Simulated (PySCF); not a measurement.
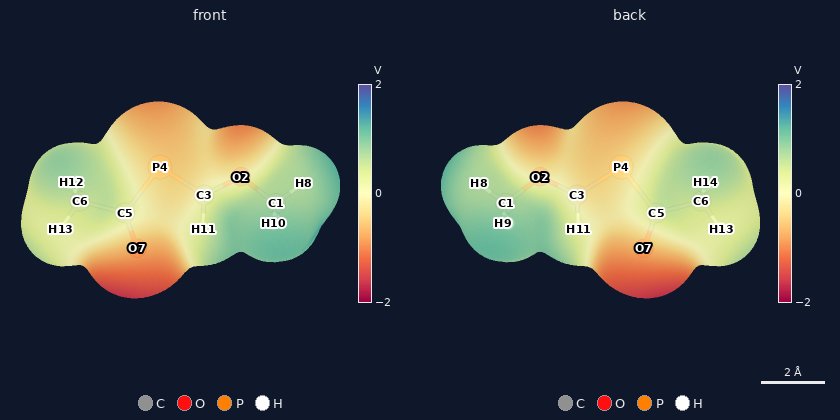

C₄H₇O₂P (SMILES CO/C=P/C(C)=O). The electrostatic potential painted on the density surface at 0.002 e/bohr³, seen from the front and from behind; red is negative and blue positive.

Geometry: GFN2-xTB.

The calculation used PySCF, PBE0/pcSseg-1, SCF density, gas phase, non-relativistic.

Input file:

```
{"job": {"kind": "nmr", "xc": "PBE0", "basis": "pcSseg-1"}, "charge": 0, "multiplicity": 1}
C      3.047460     0.548332    -0.704259
O      1.733538     0.879176    -1.102752
C      0.741732     0.321467    -0.406953
P     -0.879156     0.622904    -0.769159
C     -1.571008    -0.465491     0.579791
C     -3.070142    -0.479762     0.610220
O     -0.872530    -1.087140     1.342208
H      3.717118     1.087900    -1.371502
H      3.225612    -0.527239    -0.796224
H      3.232886     0.855677     0.329288
H      1.002233    -0.345448     0.415499
H     -3.429831     0.538205     0.752668
H     -3.437855    -1.121929     1.407323
H     -3.440734    -0.827125    -0.353116
```

Launched as:

```sh
OMP_NUM_THREADS=1 python probes_run.py task.json out
```

Describe the electrostatic potential map.

The most negative region (about −1.6 V) lies over O7, the most positive (about +1.3 V) over C1 and H8. O7 is a likely acceptor of a hydrogen bond.

Run time: the PBE0/pcSseg-1 NMR shielding run behind this (14 atoms in its input) took 54 s of wall time on one thread of Intel Xeon Platinum 8488C, with a peak memory of 0.73 GiB. The host was shared, so the time is rough.
